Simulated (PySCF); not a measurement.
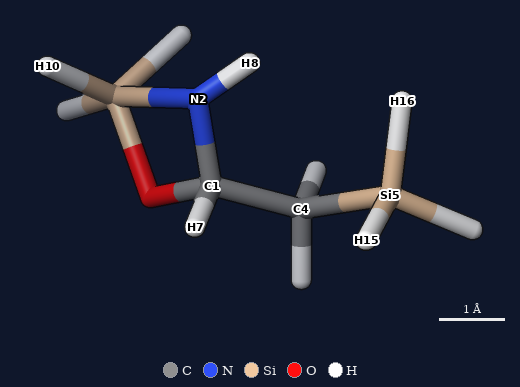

Figure 1. The input geometry (stick view, seen at a tilt; atoms are numbered from 1 in the order of the input).

# Geometry relaxation, with input and output: C2H10NOSi2 (part 1 of 3)

System: C2H10NOSi2, multiplicity 2.
Method: PBE0-D3(BJ)/def2-SVP geometry optimisation, gas phase (PySCF 2.14.0).

The run did not end well.

### The input
```
{"job": {"xc": "PBE0", "basis": "def2-SVP", "d3": "d3bj", "grid": 2, "kind": "geom", "shake": 0.01}, "charge": 0, "multiplicity": 2}
C     -0.014048     0.289496    -0.664132
N      0.681154     1.054508     0.286564
Si     2.272712     0.535399    -0.678264
C     -0.783768    -0.890207    -0.156357
Si    -2.216967    -0.454721     1.044240
O      0.978003    -0.059174    -1.525944
H     -0.729305     0.986991    -1.193332
H      0.384401     0.997343     1.241840
H      3.297449    -0.183099    -1.486728
H      2.638301     1.940111    -0.834477
H      2.543332    -0.234671     0.592451
H     -0.086079    -1.568042     0.313161
H     -1.248606    -1.403172    -1.032212
H     -2.983223    -1.666583     1.344667
H     -3.082135     0.556991     0.452374
H     -1.662672     0.087516     2.318295
```

The first line tells a small driver script what to run in PySCF; the rest is the geometry in Å.

Machine: 1 CPU thread, shared host.

Run as:
```bash
OMP_NUM_THREADS=1 python <driver script> task.json out
```

### Output
```
step   0  E = -790.29269060  max force = 0.052207
step   1  E = -790.31219863  max force = 0.009896
step   2  E = -790.31404552  max force = 0.009522
step   3  E = -790.31660691  max force = 0.015223
step   4  E = -790.32035590  max force = 0.028007
step   5  E = -790.32377452  max force = 0.018027
step   6  E = -790.32559249  max force = 0.003679
step   7  E = -790.32592629  max force = 0.003049
step   8  E = -790.32605966  max force = 0.002335
step   9  E = -790.32613225  max force = 0.001055
step  10  E = -790.32616525  max force = 0.000918
step  11  E = -790.32617405  max force = 0.000775
step  12  E = -790.32617815  max force = 0.000699
step  13  E = -790.32618099  max force = 0.000708
step  14  E = -790.32618432  max force = 0.000706
step  15  E = -790.32618769  max force = 0.000763
step  16  E = -790.32619026  max force = 0.000870
step  17  E = -790.32619154  max force = 0.000944
step  18  E = -790.32619194  max force = 0.000961
step  19  E = -790.32619185  max force = 0.000979
step  20  E = -790.32619186  max force = 0.000970
step  21  E = -790.32619188  max force = 0.000963
step  22  E = -790.32619189  max force = 0.000971
step  23  E = -790.32619188  max force = 0.000970
step  24  E = -790.32619187  max force = 0.000973
step  25  E = -790.32619186  max force = 0.000974
step  26  E = -790.32619185  max force = 0.000975
step  27  E = -790.32619183  max force = 0.000977
step  28  E = -790.32619182  max force = 0.000978
step  29  E = -790.32619180  max force = 0.000978
step  30  E = -790.32619180  max force = 0.000978
step  31  E = -790.32619182  max force = 0.000980
step  32  E = -790.32619187  max force = 0.000978
step  33  E = -790.32619192  max force = 0.000972
step  34  E = -790.32619200  max force = 0.000969
step  35  E = -790.32619213  max force = 0.000967
step  36  E = -790.32619229  max force = 0.000960
step  37  E = -790.32619250  max force = 0.000958
step  38  E = -790.32619276  max force = 0.000941
step  39  E = -790.32619309  max force = 0.000932
step  40  E = -790.32619347  max force = 0.000908
step  41  E = -790.32619359  max force = 0.000902
step  42  E = -790.32619368  max force = 0.000902
step  43  E = -790.32619390  max force = 0.000897
step  44  E = -790.32619398  max force = 0.000925
step  45  E = -790.32619407  max force = 0.000925
optimisation not converged
```

### Trajectory as extended XYZ (Å, eV, eV/Å), 46 frames, from step=0 to step=45
```
16
Properties=species:S:1:pos:R:3:forces:R:3 step=0 energy=-21504.95947
C    -0.0140    0.2895   -0.6641   -1.8032   0.6490  -0.4619
N     0.6812    1.0545    0.2866   -0.4008   0.3736   0.4512
Si    2.2727    0.5354   -0.6783    2.6846   0.0082  -0.4294
C    -0.7838   -0.8902   -0.1564   -1.6049  -0.0466  -0.1299
Si   -2.2170   -0.4547    1.0442    0.9902  -0.3177  -0.0867
O     0.9780   -0.0592   -1.5259   -0.5723  -0.9363  -1.4993
H    -0.7293    0.9870   -1.1933    0.0159  -0.0740   0.2875
H     0.3844    0.9973    1.2418   -0.3783   0.1386   0.9571
H     3.2974   -0.1831   -1.4867    0.5310  -0.1359  -0.2458
H     2.6383    1.9401   -0.8345    0.5087   0.6352   0.0612
H     2.5433   -0.2347    0.5925   -0.0455   0.0878   0.5238
H    -0.0861   -1.5680    0.3132    0.4175  -0.6321   0.3101
H    -1.2486   -1.4032   -1.0322    0.3206   0.1016   0.3723
H    -2.9832   -1.6666    1.3447   -0.2841  -0.4141   0.1055
H    -3.0821    0.5570    0.4524   -0.4245   0.4932  -0.3183
H    -1.6627    0.0875    2.3183    0.0452   0.0696   0.1026
16
Properties=species:S:1:pos:R:3:forces:R:3 step=1 energy=-21505.49031
C    -0.0493    0.3078   -0.6471   -0.1946   0.0506  -0.1234
N     0.6296    1.0844    0.3250   -0.3191   0.3148   0.4434
Si    2.4158    0.5397   -0.7590    0.2369  -0.5089   0.0250
C    -0.8308   -0.9075   -0.1534    0.0599   0.0874   0.1677
Si   -2.2510   -0.5175    1.0406    0.1275  -0.0139  -0.0513
O     0.9784   -0.0300   -1.5285    0.1786   0.0463   0.0587
H    -0.7642    0.9991   -1.1556   -0.0614   0.0323  -0.0052
H     0.2898    1.0451    1.2920   -0.1440   0.0335  -0.0402
H     3.4275   -0.1908   -1.5836    0.0689  -0.0484  -0.1487
H     2.8260    1.9658   -0.8207   -0.0169   0.1113  -0.0220
H     2.5756   -0.0825    0.6225    0.1609   0.0487  -0.1660
H    -0.1208   -1.6069    0.3210   -0.0434  -0.0415  -0.0336
H    -1.2519   -1.4143   -1.0319    0.0018  -0.1108  -0.0900
H    -3.0330   -1.7508    1.3352   -0.0077  -0.0334   0.0007
H    -3.1449    0.5136    0.4366   -0.0449   0.0277  -0.0090
H    -1.7114    0.0293    2.3268   -0.0025   0.0044  -0.0061
16
Properties=species:S:1:pos:R:3:forces:R:3 step=2 energy=-21505.54057
C    -0.0570    0.3301   -0.6372   -0.0657   0.1268  -0.1524
N     0.6157    1.1192    0.3348   -0.2814  -0.0212   0.4369
Si    2.4272    0.5082   -0.7503    0.4897  -0.3369  -0.3048
C    -0.8265   -0.8931   -0.1434   -0.0256   0.0388   0.0837
Si   -2.2572   -0.5241    1.0359    0.0043  -0.0174  -0.0041
O     0.9741   -0.0233   -1.5094    0.1250   0.0432   0.1285
H    -0.7734    1.0155   -1.1561   -0.0143  -0.0295   0.0172
H     0.2500    1.1046    1.2932   -0.2018   0.0538  -0.0487
H     3.4196   -0.2185   -1.6173   -0.0382   0.0650  -0.0896
H     2.8046    1.9487   -0.8175    0.0474  -0.0217  -0.0170
H     2.6778   -0.1316    0.5990   -0.0660   0.1199  -0.0465
H    -0.1143   -1.5858    0.3362   -0.0097  -0.0165  -0.0114
H    -1.2311   -1.4147   -1.0259    0.0460  -0.0062   0.0019
H    -3.0167   -1.7746    1.3259    0.0008  -0.0025   0.0033
H    -3.1715    0.4903    0.4273   -0.0084  -0.0039   0.0043
H    -1.7360    0.0336    2.3247   -0.0021   0.0085  -0.0011
16
Properties=species:S:1:pos:R:3:forces:R:3 step=3 energy=-21505.61027
C    -0.0656    0.3676   -0.6147    0.1617   0.0671  -0.0251
N     0.5906    1.1502    0.3777   -0.2072  -0.1057   0.3565
Si    2.4618    0.4694   -0.7589    0.6702  -0.2170  -0.7828
C    -0.8209   -0.8661   -0.1211   -0.0880  -0.0528  -0.0873
Si   -2.2768   -0.5385    1.0306   -0.1205  -0.0166   0.0259
O     0.9748   -0.0048   -1.4714   -0.0179   0.1271   0.1460
H    -0.7824    1.0454   -1.1456    0.0622  -0.0757   0.0307
H     0.1592    1.1676    1.3096   -0.2046   0.0731  -0.1006
H     3.3984   -0.2583   -1.6992   -0.1298   0.1253   0.0443
H     2.8649    1.9070   -0.8470   -0.0771  -0.0838   0.0662
H     2.7890   -0.1644    0.5544   -0.1575   0.0539   0.1884
H    -0.1051   -1.5469    0.3687    0.0293   0.0190   0.0313
H    -1.1881   -1.4086   -1.0115    0.0320   0.0792   0.0824
H    -2.9936   -1.8177    1.3139    0.0127   0.0308   0.0057
H    -3.2259    0.4402    0.4099    0.0340  -0.0332   0.0146
H    -1.7948    0.0422    2.3243    0.0004   0.0093   0.0038
16
Properties=species:S:1:pos:R:3:forces:R:3 step=4 energy=-21505.71228
C    -0.0500    0.4343   -0.5482    0.4690  -0.0730   0.2415
N     0.5593    1.1887    0.4943   -0.1163  -0.1610   0.3538
Si    2.5626    0.3541   -0.8109    0.2060   0.5095  -1.4402
C    -0.8016   -0.8118   -0.0639   -0.0416  -0.1905  -0.3238
Si   -2.3211   -0.5575    1.0132   -0.1962   0.0130   0.0573
O     0.9987    0.0367   -1.3888   -0.2942  -0.0890   0.1336
H    -0.7548    1.1020   -1.1020    0.0803  -0.0797  -0.0067
H    -0.0265    1.3085    1.3319   -0.1791   0.0683  -0.2267
H     3.3634   -0.3113   -1.9149   -0.1152   0.1375   0.3136
H     2.8381    1.8255   -0.8789    0.1976  -0.1816   0.1362
H     3.0043   -0.2624    0.4453   -0.1005  -0.1852   0.5062
H    -0.0896   -1.4713    0.4591    0.0576   0.0744   0.1129
H    -1.0845   -1.3871   -0.9671   -0.0561   0.1551   0.1198
H    -2.9593   -1.8814    1.2880    0.0181   0.0519   0.0060
H    -3.3181    0.3438    0.3471    0.0741  -0.0488   0.0106
H    -1.9355    0.0739    2.3156   -0.0035  -0.0008   0.0057
16
Properties=species:S:1:pos:R:3:forces:R:3 step=5 energy=-21505.80531
C    -0.0382    0.4646   -0.4893    0.2696  -0.1737   0.2916
N     0.5161    1.2090    0.5886    0.0953  -0.1119   0.0323
Si    2.6063    0.3308   -0.8872    0.3371   0.2782  -0.9270
C    -0.7875   -0.7920   -0.0157    0.0921  -0.2399  -0.3196
Si   -2.3546   -0.5749    1.0004   -0.1559   0.0292   0.0563
O     1.0048    0.0740   -1.3430   -0.3358   0.1615   0.2607
H    -0.7420    1.1139   -1.0597    0.0164   0.0060   0.0015
H    -0.1664    1.3957    1.3362   -0.1025   0.0183  -0.2338
H     3.3037   -0.2874   -2.0697   -0.0130   0.0134   0.2366
H     3.0201    1.7685   -0.8674   -0.1022  -0.0574   0.0987
H     3.0759   -0.3515    0.3351   -0.1140  -0.1637   0.3152
H    -0.0802   -1.4267    0.5450    0.0307   0.0858   0.1094
H    -1.0170   -1.3890   -0.9187   -0.0894   0.1496   0.0769
H    -2.9434   -1.9181    1.2869    0.0123   0.0376   0.0028
H    -3.3661    0.2630    0.2791    0.0611  -0.0287  -0.0034
H    -2.0461    0.1046    2.2994   -0.0020  -0.0045   0.0016
16
Properties=species:S:1:pos:R:3:forces:R:3 step=6 energy=-21505.85478
C    -0.0198    0.4687   -0.4356    0.1374  -0.1202  -0.0295
N     0.5060    1.2046    0.6495    0.1798   0.0296   0.1609
Si    2.6464    0.3125   -0.9580   -0.1002   0.1892  -0.0646
C    -0.7731   -0.7953    0.0153    0.1331  -0.1748  -0.0959
Si   -2.3712   -0.5792    0.9896   -0.0506   0.0354   0.0314
O     1.0133    0.1050   -1.3083   -0.1313   0.0016   0.0444
H    -0.7265    1.1149   -1.0059   -0.0346   0.0253  -0.0001
H    -0.2322    1.4602    1.3175   -0.0811  -0.0111  -0.1251
H     3.3006   -0.2584   -2.1710    0.0349  -0.0611   0.0758
H     3.0485    1.7464   -0.8441   -0.0121  -0.0268   0.0093
H     3.0841   -0.4232    0.2675   -0.0301  -0.0326  -0.0387
H    -0.0776   -1.4176    0.6058   -0.0047   0.0583   0.0395
H    -0.9853   -1.3902   -0.8896   -0.0545   0.0863   0.0045
H    -2.9529   -1.9224    1.2820   -0.0032   0.0085   0.0031
H    -3.3647    0.2326    0.2202    0.0185  -0.0025  -0.0139
H    -2.1103    0.1258    2.2850   -0.0014  -0.0050  -0.0010
16
Properties=species:S:1:pos:R:3:forces:R:3 step=7 energy=-21505.86386
C    -0.0162    0.4491   -0.4365    0.0181   0.0240  -0.0626
N     0.5128    1.1888    0.6457    0.1568  -0.0134   0.1086
Si    2.6367    0.3344   -0.9591   -0.1002   0.0018   0.0776
C    -0.7689   -0.8154    0.0082    0.0573  -0.0711   0.0466
Si   -2.3622   -0.5713    0.9910    0.0041   0.0080  -0.0028
O     1.0077    0.1005   -1.3203    0.0108   0.0133  -0.0205
H    -0.7314    1.0991   -0.9952   -0.0216   0.0115   0.0148
H    -0.2271    1.4376    1.3130   -0.0850   0.0057  -0.0666
H     3.3200   -0.2462   -2.1481    0.0241  -0.0445   0.0022
H     3.0387    1.7652   -0.8363   -0.0333   0.0112  -0.0088
H     3.0463   -0.4110    0.2727    0.0041   0.0195  -0.0556
H    -0.0758   -1.4408    0.5975   -0.0086   0.0147  -0.0066
H    -1.0028   -1.3940   -0.8995   -0.0165   0.0146  -0.0206
H    -2.9729   -1.9006    1.2842   -0.0080  -0.0009   0.0035
H    -3.3333    0.2610    0.2167   -0.0014   0.0072  -0.0090
H    -2.0860    0.1280    2.2861   -0.0008  -0.0012  -0.0001
16
Properties=species:S:1:pos:R:3:forces:R:3 step=8 energy=-21505.86749
C    -0.0112    0.4387   -0.4327   -0.0490   0.0736  -0.0508
N     0.5185    1.1744    0.6535    0.1201  -0.0392   0.0712
Si    2.6330    0.3394   -0.9592   -0.0898   0.0025   0.0590
C    -0.7644   -0.8276    0.0065   -0.0092  -0.0029   0.0687
Si   -2.3568   -0.5660    0.9892    0.0148  -0.0082  -0.0132
O     1.0068    0.0961   -1.3231    0.0290  -0.0114  -0.0275
H    -0.7308    1.0937   -0.9820   -0.0013  -0.0112   0.0095
H    -0.2296    1.4328    1.3082   -0.0554   0.0028  -0.0496
H     3.3303   -0.2454   -2.1385    0.0097  -0.0166  -0.0075
H     3.0070    1.7769   -0.8375    0.0115   0.0139  -0.0151
H     3.0417   -0.4015    0.2725    0.0230   0.0100  -0.0125
H    -0.0746   -1.4579    0.5932    0.0014  -0.0054  -0.0197
H    -1.0093   -1.3939   -0.9058    0.0062  -0.0135  -0.0121
H    -2.9901   -1.8853    1.2799   -0.0062  -0.0004   0.0004
H    -3.3104    0.2822    0.2098   -0.0036   0.0055  -0.0015
H    -2.0747    0.1278    2.2858   -0.0013   0.0005   0.0008
16
Properties=species:S:1:pos:R:3:forces:R:3 step=9 energy=-21505.86947
C    -0.0092    0.4336   -0.4294   -0.0351   0.0543  -0.0309
N     0.5246    1.1619    0.6613    0.0428  -0.0488   0.0396
Si    2.6304    0.3432   -0.9567   -0.0285  -0.0027   0.0115
C    -0.7634   -0.8343    0.0071   -0.0407   0.0394   0.0416
Si   -2.3560   -0.5639    0.9876    0.0098  -0.0117  -0.0085
O     1.0061    0.0923   -1.3223    0.0262  -0.0178  -0.0212
H    -0.7303    1.0924   -0.9723    0.0089  -0.0179   0.0009
H    -0.2328    1.4319    1.3009   -0.0174   0.0137  -0.0157
H     3.3339   -0.2491   -2.1300   -0.0068   0.0022  -0.0060
H     2.9953    1.7843   -0.8474    0.0118   0.0070  -0.0080
H     3.0503   -0.3898    0.2747    0.0081   0.0092   0.0113
H    -0.0747   -1.4692    0.5891    0.0080  -0.0108  -0.0153
H    -1.0138   -1.3926   -0.9090    0.0169  -0.0192   0.0006
H    -3.0056   -1.8766    1.2733   -0.0014   0.0005  -0.0033
H    -3.2972    0.2966    0.2059   -0.0016   0.0018   0.0030
H    -2.0722    0.1239    2.2871   -0.0010   0.0010   0.0004
16
Properties=species:S:1:pos:R:3:forces:R:3 step=10 energy=-21505.87036
C    -0.0069    0.4340   -0.4244   -0.0121   0.0169  -0.0083
N     0.5290    1.1536    0.6725   -0.0138  -0.0472  -0.0072
Si    2.6313    0.3415   -0.9574    0.0198   0.0150  -0.0146
C    -0.7637   -0.8339    0.0108   -0.0318   0.0360   0.0033
Si   -2.3592   -0.5637    0.9855    0.0009  -0.0061   0.0002
O     1.0073    0.0896   -1.3177   -0.0006  -0.0163  -0.0014
H    -0.7261    1.0945   -0.9664    0.0089  -0.0070   0.0008
H    -0.2371    1.4371    1.2963    0.0125   0.0191   0.0066
H     3.3306   -0.2550   -2.1318   -0.0088   0.0063   0.0011
H     2.9936    1.7849   -0.8589    0.0076  -0.0023  -0.0008
H     3.0629   -0.3834    0.2742   -0.0023   0.0040   0.0162
H    -0.0754   -1.4709    0.5907    0.0060  -0.0067  -0.0022
H    -1.0116   -1.3904   -0.9074    0.0120  -0.0119   0.0073
H    -3.0141   -1.8752    1.2647    0.0014   0.0004  -0.0043
H    -3.2948    0.3013    0.2016    0.0005  -0.0004   0.0033
H    -2.0806    0.1205    2.2879   -0.0003   0.0001   0.0000
16
Properties=species:S:1:pos:R:3:forces:R:3 step=11 energy=-21505.87060
C    -0.0061    0.4348   -0.4241    0.0089  -0.0020   0.0017
N     0.5312    1.1511    0.6747   -0.0320  -0.0399  -0.0184
Si    2.6327    0.3406   -0.9573    0.0247   0.0153  -0.0126
C    -0.7655   -0.8314    0.0120   -0.0112   0.0162  -0.0127
Si   -2.3619   -0.5634    0.9849   -0.0029  -0.0013   0.0021
O     1.0085    0.0871   -1.3160   -0.0081  -0.0110   0.0048
H    -0.7229    1.0962   -0.9672    0.0035   0.0022   0.0010
H    -0.2366    1.4371    1.2953    0.0192   0.0240   0.0137
H     3.3295   -0.2585   -2.1318   -0.0050   0.0024   0.0037
H     2.9967    1.7842   -0.8645    0.0000  -0.0037   0.0014
H     3.0666   -0.3792    0.2769   -0.0050   0.0039   0.0064
H    -0.0773   -1.4689    0.5917    0.0016  -0.0009   0.0038
H    -1.0109   -1.3899   -0.9059    0.0043  -0.0048   0.0058
H    -3.0158   -1.8762    1.2602    0.0012   0.0001  -0.0027
H    -3.2976    0.3023    0.2021    0.0007  -0.0001   0.0019
H    -2.0853    0.1187    2.2889    0.0002  -0.0005   0.0001
16
Properties=species:S:1:pos:R:3:forces:R:3 step=12 energy=-21505.87072
C    -0.0047    0.4344   -0.4238    0.0106  -0.0078   0.0065
N     0.5333    1.1493    0.6756   -0.0360  -0.0349  -0.0226
Si    2.6342    0.3398   -0.9574    0.0167   0.0156  -0.0043
C    -0.7674   -0.8295    0.0124    0.0029  -0.0009  -0.0144
Si   -2.3643   -0.5623    0.9841   -0.0023   0.0015   0.0015
O     1.0100    0.0834   -1.3145   -0.0060  -0.0070   0.0070
H    -0.7190    1.0972   -0.9682   -0.0005   0.0071   0.0013
H    -0.2347    1.4357    1.2958    0.0210   0.0256   0.0144
H     3.3299   -0.2617   -2.1309    0.0003  -0.0022   0.0030
H     2.9975    1.7839   -0.8695   -0.0024  -0.0015   0.0011
H     3.0683   -0.3741    0.2803   -0.0020   0.0018  -0.0009
H    -0.0803   -1.4677    0.5931   -0.0017   0.0029   0.0053
H    -1.0110   -1.3898   -0.9048   -0.0009  -0.0001   0.0023
H    -3.0179   -1.8760    1.2553    0.0000   0.0000  -0.0009
H    -3.2998    0.3050    0.2028    0.0002   0.0008   0.0003
H    -2.0887    0.1170    2.2897    0.0002  -0.0008   0.0003
16
Properties=species:S:1:pos:R:3:forces:R:3 step=13 energy=-21505.87079
C    -0.0027    0.4323   -0.4235    0.0047  -0.0041   0.0056
N     0.5356    1.1469    0.6758   -0.0364  -0.0350  -0.0196
Si    2.6359    0.3399   -0.9570    0.0080   0.0143   0.0020
C    -0.7694   -0.8291    0.0124    0.0091  -0.0104  -0.0094
Si   -2.3669   -0.5601    0.9827   -0.0009   0.0027  -0.0002
O     1.0119    0.0780   -1.3127    0.0005  -0.0056   0.0066
H    -0.7147    1.0971   -0.9686   -0.0017   0.0067   0.0003
H    -0.2322    1.4323    1.2967    0.0214   0.0282   0.0144
H     3.3321   -0.2647   -2.1284    0.0033  -0.0045   0.0017
H     2.9956    1.7851   -0.8752   -0.0027   0.0007   0.0002
H     3.0710   -0.3669    0.2845    0.0011  -0.0002  -0.0051
H    -0.0846   -1.4684    0.5948   -0.0024   0.0041   0.0041
H    -1.0124   -1.3904   -0.9044   -0.0031   0.0023  -0.0007
H    -3.0226   -1.8736    1.2496   -0.0011   0.0002   0.0004
H    -3.3002    0.3109    0.2030    0.0000   0.0012  -0.0007
H    -2.0910    0.1152    2.2903    0.0001  -0.0007   0.0004
16
Properties=species:S:1:pos:R:3:forces:R:3 step=14 energy=-21505.87088
C     0.0008    0.4278   -0.4215   -0.0071   0.0014   0.0030
N     0.5388    1.1420    0.6781   -0.0363  -0.0349  -0.0180
Si    2.6390    0.3399   -0.9565    0.0011   0.0158   0.0067
C    -0.7724   -0.8298    0.0127    0.0100  -0.0167  -0.0011
Si   -2.3713   -0.5556    0.9794    0.0010   0.0029  -0.0019
O     1.0157    0.0687   -1.3082    0.0078  -0.0057   0.0054
H    -0.7073    1.0959   -0.9681   -0.0008   0.0038  -0.0005
H    -0.2297    1.4267    1.2984    0.0234   0.0306   0.0156
H     3.3363   -0.2688   -2.1248    0.0051  -0.0052   0.0000
H     2.9909    1.7876   -0.8842   -0.0008   0.0026  -0.0009
H     3.0788   -0.3558    0.2894    0.0043  -0.0036  -0.0058
H    -0.0922   -1.4711    0.5985   -0.0016   0.0040   0.0006
H    -1.0145   -1.3917   -0.9038   -0.0038   0.0033  -0.0031
H    -3.0334   -1.8672    1.2396   -0.0020   0.0006   0.0015
H    -3.2988    0.3225    0.2009   -0.0001   0.0015  -0.0017
H    -2.0953    0.1135    2.2902   -0.0001  -0.0002   0.0003
```

Time and hardware: the PBE0-D3(BJ)/def2-SVP geometry optimisation behind this (16 atoms in its input) lasted 15 min of wall time on one thread of Arm Neoverse V1, with a peak memory of 0.77 GiB. The machine was shared, so the time is rough.
